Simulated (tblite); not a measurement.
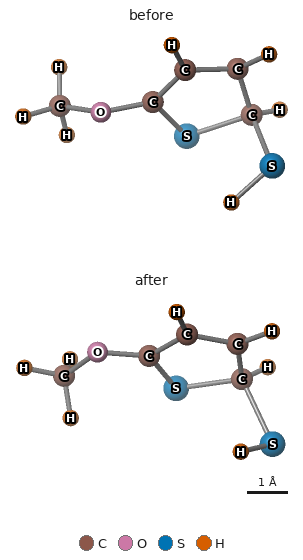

The structure of C5H7OS2 (multiplicity 2) before (top) and after (bottom) a relaxation, at one scale.

A ball-and-stick model, seen from a free direction.

Method: GFN2-xTB geometry optimisation, gas phase (tblite). 

### Describe what moved and what it gained.

The energy falls by 26.1 kcal/mol in 108 geometry steps. An H atom moves most after the best rigid fit: 0.97 Å. By element the largest moves are H 0.97 Å, S 0.74 Å, O 0.65 Å, C 0.41 Å. Among the contacts that change: H–S 1.420 → 1.330 Å, C–C 1.309 → 1.387 Å, C–S 1.830 → 1.907 Å, C–C 1.438 → 1.373 Å. Bond angles that change, for instance: C–S–H 111.1° → 94.9°, S–C–H 111.9° → 101.2°, C–O–C 124.6° → 117.2°. Groups turn about C–O by about 60°, C–S by about 55°.

Cost: the GFN2-xTB geometry optimisation behind this (15 atoms in its input) needed 0.81 s of wall time on one thread of Arm Neoverse V1, with a peak memory of 0.24 GiB. The host was shared with other jobs, which can slow a run.
